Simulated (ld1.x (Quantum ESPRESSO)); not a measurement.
**Pseudopotential generation for zirconium: PAW, PBE**

Aim: build the potential from the settings below, then test how well it stands in for the atom: other configurations, scattering, ghost states and the plane-wave cutoff that it needs.

Method: ld1.x (Quantum ESPRESSO) 7.5, PBE, scalar-relativistic.

## Step 1: Settings

The settings as typed:

| Property | Result |
| --- | --- |
| element | zirconium (Zr, Z = 40) |
| type | PAW |
| frozen core | [Ar] 3d10 |
| valence charge | 12 |
| reference configuration | 4s2 4p6 4d2 5s2 5p0 |
| partial waves | 4s (bound): rcut 1.85, rcutus 2.30 bohr; 5s (bound): rcut 1.85, rcutus 2.30 bohr; 4p (bound): rcut 2.15, rcutus 2.60 bohr; 5p (bound, empty): rcut 2.15, rcutus 2.60 bohr; 4d (bound): rcut 2.05, rcutus 2.65 bohr; 4d channel at 0.25 Ry: rcut 2.05, rcutus 2.65 bohr |
| local potential | all-electron potential smoothed inside 2.35 bohr (lloc = -1) |
| core correction | a·sin(br)/r model core, default radius (core density twice the valence density) |
| augmentation charge | BESSEL, radius 1.55 bohr |

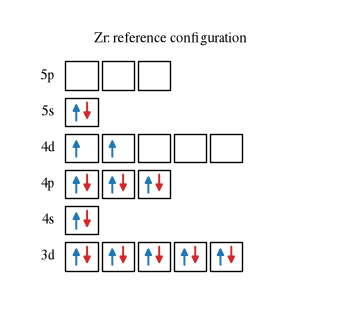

The outer shells as boxes. The arrows follow Hund's rule for the drawing; the calculation itself is spin-unpolarised.

## Step 2: The generation run

The input, Zr.in:

```
 &input
   title='Zr', zed=40., rel=1, dft='PBE', iswitch=3,
   config='[Kr] 4d2 5s2 5p0',
   nld=3, rlderiv=2.90, eminld=-6.0, emaxld=5.0, deld=0.02
 /
 &inputp
   pseudotype=3, lpaw=.true., tm=.true., lloc=-1, rcloc=2.35,
   nlcc=.true.,
   which_augfun='BESSEL', rmatch_augfun=1.55,
   file_pseudopw='Zr.UPF', file_wfcaegen='ae.wfc', file_wfcncgen='nc.wfc', file_beta='beta', file_chi='chi', file_wfcusgen='us.wfc'
 /
6
4S  1  0   2.00   0.00  1.85  2.30  0.0
5S  2  0   2.00   0.00  1.85  2.30  0.0
4P  2  1   6.00   0.00  2.15  2.60  0.0
5P  3  1   0.00   0.00  2.15  2.60  0.0
4D  3  2   2.00   0.00  2.05  2.65  0.0
4D  3  2   0.00   0.25  2.05  2.65  0.0
 &test
   configts(1)='4s2 4p6 4d2 5s2 5p0'
 /
```

Command:

```
$ ld1.x < Zr.in > Zr.out
```

The output, Zr.out (without the banner and most projector matrices):

```text
     Program LD1 v.7.5
     --------------------------- All-electron run ----------------------------

     Zr
     scalar relativistic calculation

     atomic number is 40.00
     dft =PBE   lsd =0 sic =0 latt =0  beta=0.20 tr2=1.0E-14
     Exchange-correlation= PBE
                           (   1   4   3   4   0   0   0)
     mesh =1225 r(mesh) = 100.59681 a.u. xmin = -7.00 dx = 0.01250
     1 Ry =  13.60569312 eV, c = 137.03599908

     n l     nl                  e(Ry)          e(Ha)          e(eV)
     1 0     1S 1( 2.00)     -1310.1237      -655.0619    -17825.1411
     2 0     2S 1( 2.00)      -181.5303       -90.7651     -2469.8452
     2 1     2P 1( 6.00)      -161.8775       -80.9388     -2202.4559
     3 0     3S 1( 2.00)       -29.7501       -14.8750      -404.7707
     3 1     3P 1( 6.00)       -23.3474       -11.6737      -317.6579
     4 0     4S 1( 2.00)        -4.0060        -2.0030       -54.5045
     4 1     4P 1( 6.00)        -2.3859        -1.1929       -32.4614
     3 2     3D 1(10.00)       -12.8408        -6.4204      -174.7080
     4 2     4D 1( 2.00)        -0.2645        -0.1323        -3.5989
     5 0     5S 1( 2.00)        -0.3263        -0.1631        -4.4392
     5 1     5P 1( 0.00)        -0.1080        -0.0540        -1.4693

     final scf error:  3.8E-15 reached in  25 iterations

     Etot =   -7197.066779 Ry,   -3598.533389 Ha,  -97921.081979 eV

     Ekin =    7400.180090 Ry,    3700.090045 Ha,  100684.579354 eV
     Encl =  -17329.433663 Ry,   -8664.716831 Ha, -235778.956414 eV
     Eh   =    2959.970718 Ry,    1479.985359 Ha,   40272.453242 eV
     Exc  =    -227.783923 Ry,    -113.891962 Ha,   -3099.158161 eV

     normalization and overlap integrals

     s(1S/1S) =  1.000000  <r> =   0.0371  <r2> =    0.0019  r(max) =   0.0241
     s(2S/2S) =  1.000000  <r> =   0.1626  <r2> =    0.0312  r(max) =   0.1368
     s(2P/2P) =  1.000000  <r> =   0.1417  <r2> =    0.0245  r(max) =   0.1093
     s(3S/3S) =  1.000000  <r> =   0.4585  <r2> =    0.2410  r(max) =   0.4060
     s(3P/3P) =  1.000000  <r> =   0.4621  <r2> =    0.2489  r(max) =   0.4010
     s(4S/4S) =  1.000000  <r> =   1.2129  <r2> =    1.6687  r(max) =   1.0764
     s(4P/4P) =  1.000000  <r> =   1.3687  <r2> =    2.1516  r(max) =   1.1748
     s(3D/3D) =  1.000000  <r> =   0.4525  <r2> =    0.2477  r(max) =   0.3495
     s(4D/4D) =  1.000000  <r> =   2.2977  <r2> =    6.6283  r(max) =   1.5859
     s(5S/5S) =  1.000000  <r> =   3.7281  <r2> =   15.8828  r(max) =   3.1538
     s(5P/5P) =  1.000000  <r> =   5.1644  <r2> =   31.0604  r(max) =   4.1521

     ------------------------ End of All-electron run ------------------------

     --------------------- Generating PAW atomic setup --------------------

      Generating local potential from pseudized AE potential:
      Matching radius rcloc =   2.3500

      Local pseudo, rcloc= 2.366 Estimated cut-off energy=     4.43 Ry

      Computing core charge for nlcc:

       r > 0.80 : true rho core
       r < 0.80 : rho core = a sin(br)/r    a=  20.56  b=   3.40

      Integrated core pseudo-charge :   6.15
      Wfc-us  4S rcutus= 2.307  Estimated cut-off energy=    10.72 Ry
      Wfc-us  5S rcutus= 2.307  Estimated cut-off energy=    21.97 Ry
      Wfc-us  4P rcutus= 2.615  Estimated cut-off energy=    12.83 Ry
      Wfc-us  5P rcutus= 2.615  Estimated cut-off energy=    24.17 Ry
      Wfc-us  4D rcutus= 2.681  Estimated cut-off energy=    16.06 Ry
      Wfc-us  4D rcutus= 2.681  Estimated cut-off energy=    20.75 Ry

     Required augmentation: BESSEL   radius:    1.550000
     Suggested rho cutoff for augmentation:  40.48 Ry

     Estimated PAW energy = -306.677748 Ryd

     The PAW screened D coefficients
    -0.02524     1.68551     0.00000     0.00000     0.00000     0.00000
     1.68551     0.97738     0.00000     0.00000     0.00000     0.00000
     0.00000     0.00000    -1.63335     0.25894     0.00000     0.00000
     0.00000     0.00000     0.25894    -0.14847     0.00000     0.00000
     0.00000     0.00000     0.00000     0.00000    -0.32959    -0.19523
     0.00000     0.00000     0.00000     0.00000    -0.19523    -0.11415

     The PAW descreened D coefficients (US)
     0.96714    -0.53539     0.00000     0.00000     0.00000     0.00000
    -0.53539    -1.19063     0.00000     0.00000     0.00000     0.00000
     0.00000     0.00000     2.88812    -1.18778     0.00000     0.00000
     0.00000     0.00000    -1.18778    -2.22169     0.00000     0.00000
     0.00000     0.00000     0.00000     0.00000     1.66069     1.18538
     0.00000     0.00000     0.00000     0.00000     1.18538     0.84643

     ------------------- End of pseudopotential generation -------------------

     [... the all-electron block is printed once more ...]


     Computing logarithmic derivative in   2.90778
     Computing logarithmic derivative in   2.90778
     Computing the partial wave expansion
     R is outside the sphere for l=    0 j= 0.00
     R is outside the sphere for l=    0 j= 0.00
     R is outside the sphere for l=    1 j= 0.00
     R is outside the sphere for l=    1 j= 0.00
     R is outside the sphere for l=    2 j= 0.00
     R is outside the sphere for l=    2 j= 0.00

     ---------------------- Testing the pseudopotential ----------------------

     Zr
     scalar relativistic calculation

     atomic number is 40.00   valence charge is 12.00
     dft = SLA  PW   PBX  PBC   lsd =0 sic =0 latt =0  beta=0.20 tr2=1.0E-14
     mesh =1225 r(mesh) = 100.59681 xmin = -7.00 dx = 0.01250

     n l     nl             e AE (Ry)        e PS (Ry)    De AE-PS (Ry)
     1 0     4S   1( 2.00)       -4.00601       -4.00598       -0.00003
     2 1     4P   1( 6.00)       -2.38587       -2.38585       -0.00002
     3 2     4D   1( 2.00)       -0.26451       -0.26450       -0.00001
     2 0     5S   1( 2.00)       -0.32628       -0.32627       -0.00000
     3 1     5P   1( 0.00)       -0.10799       -0.10799       -0.00000

     eps = 3.7E-15  iter =  6

     Etot =   -7197.066779 Ry,   -3598.533389 Ha,  -97921.081979 eV
     Etotps =  -306.677745 Ry,    -153.338873 Ha,   -4172.563292 eV

     Ekin =     136.688511 Ry,      68.344255 Ha,    1859.741933 eV
     Encl =    -289.450182 Ry,    -144.725091 Ha,   -3938.170344 eV
     Ehrt =      73.867943 Ry,      36.933971 Ha,    1005.024562 eV
     Ecxc =    -227.784018 Ry,    -113.892009 Ha,   -3099.159443 eV
     (Ecc =     -13.120700 Ry,      -6.560350 Ha,    -178.516214 eV)

     ---------------------- End of pseudopotential test ----------------------
```

Wall time 2.2 s (1 thread of Neoverse-V1, shared host). This counts the later configuration tests of the new file too.

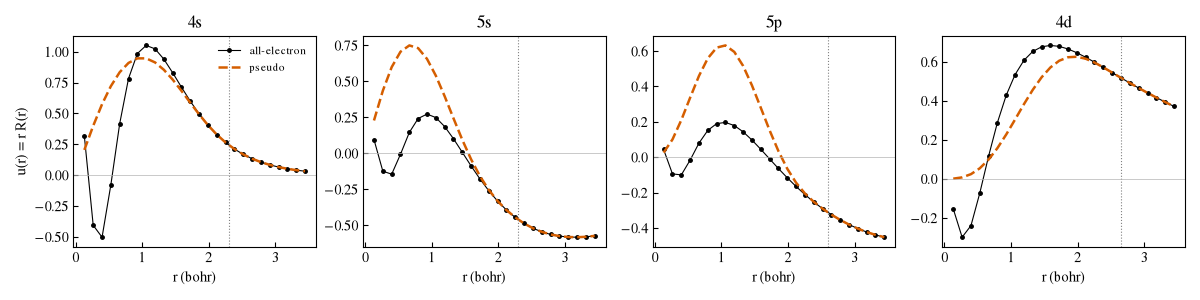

Bound waves of the atom and their pseudo partners (4s, 5s, 5p, 4d), with the matching radii dotted. The curves join 26 sampled radii, too few to resolve the innermost nodes.

## Step 3: Transferability test

The input, Zr.test.in:

```
 &input
   title='Zr', zed=40., rel=1, dft='PBE', iswitch=2,
   config='[Kr] 4d2 5s2 5p0'
 /
 &test
   file_pseudo='Zr.UPF', nconf=8,
   configts(1)='4s2 4p6 4d2 5s2 5p0',
   configts(2)='4s2 4p6 4d2 5s1 5p0',
   configts(3)='4s2 4p6 4d2 5s0 5p0',
   configts(4)='4s2 4p6 4d1 5s0 5p0',
   configts(5)='4s2 4p6 4d0 5s0 5p0',
   configts(6)='4s2 4p6 4d2 5s1 5p1',
   configts(7)='4s2 4p6 4d2 5s0 5p1',
   configts(8)='4s2 4p6 4d2 5s0 5p2'
 /
```

Command:

```
$ ld1.x < Zr.test.in > Zr.test.out
```

Zr.test.out, the pseudopotential blocks, each with the warnings that came before it:

```text
     ---------------------- Testing the pseudopotential ----------------------

     Zr
     scalar relativistic calculation

     atomic number is 40.00   valence charge is 12.00
     dft =SLA  PW   PBX  PBC   lsd =0 sic =0 latt =0  beta=0.20 tr2=1.0E-14
     mesh =1225 r(mesh) = 100.59681 xmin = -7.00 dx = 0.01250

     n l     nl             e AE (Ry)        e PS (Ry)    De AE-PS (Ry)
     1 0     4S   1( 2.00)       -4.00601       -4.00598       -0.00003
     2 1     4P   1( 6.00)       -2.38587       -2.38585       -0.00002
     3 2     4D   1( 2.00)       -0.26451       -0.26450       -0.00001
     2 0     5S   1( 2.00)       -0.32628       -0.32627       -0.00000
     3 1     5P   1( 0.00)       -0.10799       -0.10799       -0.00000

     eps = 3.2E-15  iter =  6

     Etot =   -7197.066779 Ry,   -3598.533389 Ha,  -97921.081979 eV
     Etotps =  -306.677745 Ry,    -153.338873 Ha,   -4172.563291 eV

     Ekin =     136.688511 Ry,      68.344255 Ha,    1859.741933 eV
     Encl =    -289.450181 Ry,    -144.725091 Ha,   -3938.170343 eV
     Ehrt =      73.867943 Ry,      36.933971 Ha,    1005.024561 eV
     Ecxc =    -227.784018 Ry,    -113.892009 Ha,   -3099.159443 eV
     (Ecc =     -13.120700 Ry,      -6.560350 Ha,    -178.516214 eV)

     ---------------------- End of pseudopotential test ----------------------

     ---------------------- Testing the pseudopotential ----------------------

     Zr
     scalar relativistic calculation

     atomic number is 40.00   valence charge is 12.00
     dft =SLA  PW   PBX  PBC   lsd =0 sic =0 latt =0  beta=0.20 tr2=1.0E-14
     mesh =1225 r(mesh) = 100.59681 xmin = -7.00 dx = 0.01250

     n l     nl             e AE (Ry)        e PS (Ry)    De AE-PS (Ry)
     1 0     4S   1( 2.00)       -4.49658       -4.49638       -0.00020
     2 1     4P   1( 6.00)       -2.87681       -2.87661       -0.00020
     3 2     4D   1( 2.00)       -0.73368       -0.73366       -0.00001
     2 0     5S   1( 1.00)       -0.73090       -0.73086       -0.00004
     3 1     5P   1( 0.00)       -0.46021       -0.46113        0.00092

     eps = 9.3E-15  iter = 16

     Etot =   -7196.542213 Ry,   -3598.271106 Ha,  -97913.944892 eV
     Etotps =  -306.153116 Ry,    -153.076558 Ha,   -4165.425348 eV
     dEtot_ae =       0.524566 Ry
     dEtot_ps =       0.524629 Ry,   Delta E=      -0.000063 Ry

     Ekin =     136.159395 Ry,      68.079698 Ha,    1852.542948 eV
     Encl =    -283.145450 Ry,    -141.572725 Ha,   -3852.390097 eV
     Ehrt =      68.307698 Ry,      34.153849 Ha,     929.373573 eV
     Ecxc =    -227.474760 Ry,    -113.737380 Ha,   -3094.951771 eV
     (Ecc =     -13.120700 Ry,      -6.560350 Ha,    -178.516214 eV)

     ---------------------- End of pseudopotential test ----------------------

     ---------------------- Testing the pseudopotential ----------------------

     Zr
     scalar relativistic calculation

     atomic number is 40.00   valence charge is 12.00
     dft =SLA  PW   PBX  PBC   lsd =0 sic =0 latt =0  beta=0.20 tr2=1.0E-14
     mesh =1225 r(mesh) = 100.59681 xmin = -7.00 dx = 0.01250

     n l     nl             e AE (Ry)        e PS (Ry)    De AE-PS (Ry)
     1 0     4S   1( 2.00)       -5.07046       -5.06987       -0.00059
     2 1     4P   1( 6.00)       -3.44852       -3.44785       -0.00067
     3 2     4D   1( 2.00)       -1.27152       -1.27132       -0.00019
     2 0     5S   1( 0.00)       -1.17881       -1.17865       -0.00016
     3 1     5P   1( 0.00)       -0.85757       -0.86639        0.00881  !

     eps = 5.4E-15  iter = 14

     Etot =   -7195.591120 Ry,   -3597.795560 Ha,  -97901.004620 eV
     Etotps =  -305.202008 Ry,    -152.601004 Ha,   -4152.484859 eV
     dEtot_ae =       1.475659 Ry
     dEtot_ps =       1.475738 Ry,   Delta E=      -0.000079 Ry

     Ekin =     135.115468 Ry,      67.557734 Ha,    1838.339593 eV
     Encl =    -275.521963 Ry,    -137.760982 Ha,   -3748.667279 eV
     Ehrt =      62.346024 Ry,      31.173012 Ha,     848.260870 eV
     Ecxc =    -227.141537 Ry,    -113.570768 Ha,   -3090.418044 eV
     (Ecc =     -13.120700 Ry,      -6.560350 Ha,    -178.516214 eV)

     ---------------------- End of pseudopotential test ----------------------

     BEWARE! Errors in PS-KS equations
     Warning: n=1, l=0 expected 0 nodes, found 1
     Warning: n=2, l=0 expected 1 nodes, found 2
     Warning: n=2, l=1 expected 0 nodes, found 1
     ---------------------- Testing the pseudopotential ----------------------

     Zr
     scalar relativistic calculation

     atomic number is 40.00   valence charge is 12.00
     dft =SLA  PW   PBX  PBC   lsd =0 sic =0 latt =0  beta=0.20 tr2=1.0E-14
     mesh =1225 r(mesh) = 100.59681 xmin = -7.00 dx = 0.01250

     n l     nl             e AE (Ry)        e PS (Ry)    De AE-PS (Ry)
     1 0     4S   1( 2.00)       -5.99378       -5.99378        0.00000
     2 1     4P   1( 6.00)       -4.34899       -4.34899        0.00000
     3 2     4D   1( 1.00)       -2.07285       -2.09948        0.02663  !
     2 0     5S   1( 0.00)       -1.78561       -1.78561        0.00000
     3 1     5P   1( 0.00)       -1.39421       -1.37967       -0.01454  !

     eps = 1.1E-19  iter =  4

     Etot =   -7193.928092 Ry,   -3596.964046 Ha,  -97878.377969 eV
     Etotps =  -252.373742 Ry,    -126.186871 Ha,   -3433.719687 eV
     dEtot_ae =       3.138687 Ry
     dEtot_ps =      54.304003 Ry,   Delta E=     -51.165316 Ry

     Ekin =     -40.180976 Ry,     -20.090488 Ha,    -546.690030 eV
     Encl =       0.000000 Ry,       0.000000 Ha,       0.000000 eV
     Ehrt =       0.000000 Ry,       0.000000 Ha,       0.000000 eV
     Ecxc =    -212.192766 Ry,    -106.096383 Ha,   -2887.029657 eV
     (Ecc =     -13.120700 Ry,      -6.560350 Ha,    -178.516214 eV)

     ---------------------- End of pseudopotential test ----------------------

     BEWARE! Errors in PS-KS equations
     ---------------------- Testing the pseudopotential ----------------------

     Zr
     scalar relativistic calculation

     atomic number is 40.00   valence charge is 12.00
     dft =SLA  PW   PBX  PBC   lsd =0 sic =0 latt =0  beta=0.20 tr2=1.0E-14
     mesh =1225 r(mesh) = 100.59681 xmin = -7.00 dx = 0.01250

     n l     nl             e AE (Ry)        e PS (Ry)    De AE-PS (Ry)
     1 0     4S   1( 2.00)       -7.02496       -7.02496        0.00000
     2 1     4P   1( 6.00)       -5.35074       -5.35074        0.00000
     3 2     4D   1( 0.00)       -2.97151       -2.97151        0.00000
     2 0     5S   1( 0.00)       -2.45038       -2.45038        0.00000
     3 1     5P   1( 0.00)       -1.98837       -2.58488        0.59651  !

     eps = 4.1E-30  iter =  3

     Etot =   -7191.413107 Ry,   -3595.706554 Ha,  -97844.159858 eV
     Etotps =  -258.347130 Ry,    -129.173565 Ha,   -3514.991769 eV
     dEtot_ae =       5.653672 Ry
     dEtot_ps =      48.330615 Ry,   Delta E=     -42.676944 Ry

     Ekin =     -46.154364 Ry,     -23.077182 Ha,    -627.962111 eV
     Encl =       0.000000 Ry,       0.000000 Ha,       0.000000 eV
     Ehrt =       0.000000 Ry,       0.000000 Ha,       0.000000 eV
     Ecxc =    -212.192766 Ry,    -106.096383 Ha,   -2887.029657 eV
     (Ecc =     -13.120700 Ry,      -6.560350 Ha,    -178.516214 eV)

     ---------------------- End of pseudopotential test ----------------------

     ---------------------- Testing the pseudopotential ----------------------

     Zr
     scalar relativistic calculation

     atomic number is 40.00   valence charge is 12.00
     dft =SLA  PW   PBX  PBC   lsd =0 sic =0 latt =0  beta=0.20 tr2=1.0E-14
     mesh =1225 r(mesh) = 100.59681 xmin = -7.00 dx = 0.01250

     n l     nl             e AE (Ry)        e PS (Ry)    De AE-PS (Ry)
     1 0     4S   1( 2.00)       -4.09709       -4.08628       -0.01081  !
     2 1     4P   1( 6.00)       -2.47658       -2.46547       -0.01111  !
     3 2     4D   1( 2.00)       -0.34196       -0.33575       -0.00621  !
     2 0     5S   1( 1.00)       -0.37902       -0.37586       -0.00316
     3 1     5P   1( 1.00)       -0.15029       -0.15160        0.00131

     eps = 2.8E-15  iter = 20

     Etot =   -7196.843245 Ry,   -3598.421623 Ha,  -97918.040652 eV
     Etotps =  -306.455691 Ry,    -153.227846 Ha,   -4169.542092 eV
     dEtot_ae =       0.223533 Ry
     dEtot_ps =       0.222054 Ry,   Delta E=       0.001479 Ry

     Ekin =     136.222072 Ry,      68.111036 Ha,    1853.395710 eV
     Encl =    -287.925021 Ry,    -143.962511 Ha,   -3917.419480 eV
     Ehrt =      72.966222 Ry,      36.483111 Ha,     992.756024 eV
     Ecxc =    -227.718964 Ry,    -113.859482 Ha,   -3098.274347 eV
     (Ecc =     -13.120700 Ry,      -6.560350 Ha,    -178.516214 eV)

     ---------------------- End of pseudopotential test ----------------------

     ---------------------- Testing the pseudopotential ----------------------

     Zr
     scalar relativistic calculation

     atomic number is 40.00   valence charge is 12.00
     dft =SLA  PW   PBX  PBC   lsd =0 sic =0 latt =0  beta=0.20 tr2=1.0E-14
     mesh =1225 r(mesh) = 100.59681 xmin = -7.00 dx = 0.01250

     n l     nl             e AE (Ry)        e PS (Ry)    De AE-PS (Ry)
     1 0     4S   1( 2.00)       -4.58264       -4.52780       -0.05484  !
     2 1     4P   1( 6.00)       -2.96171       -2.90742       -0.05429  !
     3 2     4D   1( 2.00)       -0.80483       -0.77160       -0.03323  !
     2 0     5S   1( 0.00)       -0.77878       -0.76189       -0.01689  !
     3 1     5P   1( 1.00)       -0.50340       -0.51234        0.00894  !

     eps = 6.8E-16  iter = 20

     Etot =   -7196.269130 Ry,   -3598.134565 Ha,  -97910.229412 eV
     Etotps =  -305.889754 Ry,    -152.944877 Ha,   -4161.842127 eV
     dEtot_ae =       0.797649 Ry
     dEtot_ps =       0.787991 Ry,   Delta E=       0.009658 Ry

     Ekin =     135.474350 Ry,      67.737175 Ha,    1843.222428 eV
     Encl =    -281.808851 Ry,    -140.904426 Ha,   -3834.204750 eV
     Ehrt =      67.923876 Ry,      33.961938 Ha,     924.151414 eV
     Ecxc =    -227.479129 Ry,    -113.739564 Ha,   -3095.011219 eV
     (Ecc =     -13.120700 Ry,      -6.560350 Ha,    -178.516214 eV)

     ---------------------- End of pseudopotential test ----------------------
```

3 tests gave no usable energy difference (4s2 4p6 4d1 5s0 5p0; 4s2 4p6 4d0 5s0 5p0; 4s2 4p6 4d2 5s0 5p2); the test run stopped with "negative rho".

Excitation and ionisation energies from 4s2 4p6 4d2 5s2 5p0, with the error of the potential.

| valence configuration | charge | ΔE all-electron (eV) | error AE − PS (meV) |
| --- | --- | --- | --- |
| 4s2 4p6 4d2 5s1 5p0 | +1 | 7.137 | -0.9 |
| 4s2 4p6 4d2 5s0 5p0 | +2 | 20.077 | -1.1 |
| 4s2 4p6 4d2 5s1 5p1 | 0 | 3.041 | +20 |
| 4s2 4p6 4d2 5s0 5p1 | +1 | 10.853 | +131 |

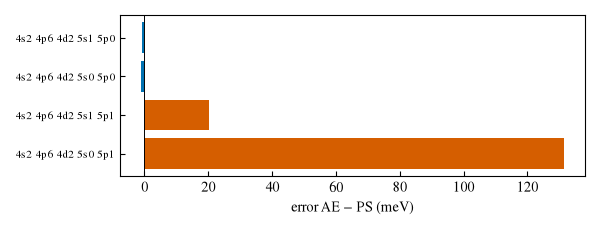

Error of the potential in each test configuration.

## Step 4: Logarithmic derivatives

Taken from the files of the generation run. The phase is arctan(r·u′/u) with u = r·R, unwrapped, with energies in Ry. A pole is an energy at which the radial function vanishes at the test radius. The pseudo phase is shifted by a multiple of π to meet the all-electron one at the reference energy. Levels narrower than the energy grid can be missing from the poles. Left out: s, p, where the overlap operator is not positive , so their phases aren't trusted. The last column is the largest difference on the grid between −1 and +1 Ry.

| channel | radius (bohr) | reference (Ry) | poles AE | poles PS | window around the reference with phases within 0.05 rad (Ry) | largest difference near zero (rad) |
| --- | --- | --- | --- | --- | --- | --- |
| d | 2.91 | -0.26 | 0.21 | 0.21 | the whole range | 0.000 |

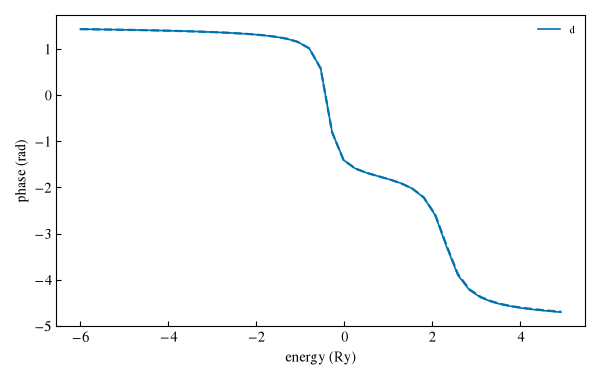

Phases by channel: all-electron solid, pseudo dashed.

## Step 5: Cutoff and ghost test in a Bessel basis

A separate test, outside the generator: the pseudo-atom's Hamiltonian at the reference potential is diagonalised in spherical Bessel functions j_l(qr) that vanish at 20 bohr, with q² up to the cutoff.

No cutoffs are read. The overlap operator is not positive in s, p (lowest eigenvalue -0.215), so the test is not defined there. The ghost test is not conclusive.

## Step 6: Summary of results

```
                                                quantity                                                 value
                                                 cutoffs                                        not determined
                                            bound ghosts                                        not determined
                            largest test error (AE − PS)  +131 meV, for 4s2 4p6 4d2 5s0 5p1 (3 tests unsolved)
largest phase difference near zero energy, channels read                                             0.000 rad
         lowest eigenvalue of the overlap (Bessel basis)                                            -0.215 (p)
```

In words: The overlap operator is not positive definite in s, p, so a plane-wave run would break down once the basis is large enough. The worst unpolarised test, 4s2 4p6 4d2 5s0 5p1, is off by 131 meV on 10.9 eV; by total energies transferability rates as poor. The test run broke off, so later configurations gave nothing; the verdict rests on few tests. No cutoffs are read. Ghosts could not be judged. Near zero energy the phases of the channels with partial waves that could be evaluated agree within 0.001 rad. These are tests on the free atom; a crystal test is still owed.
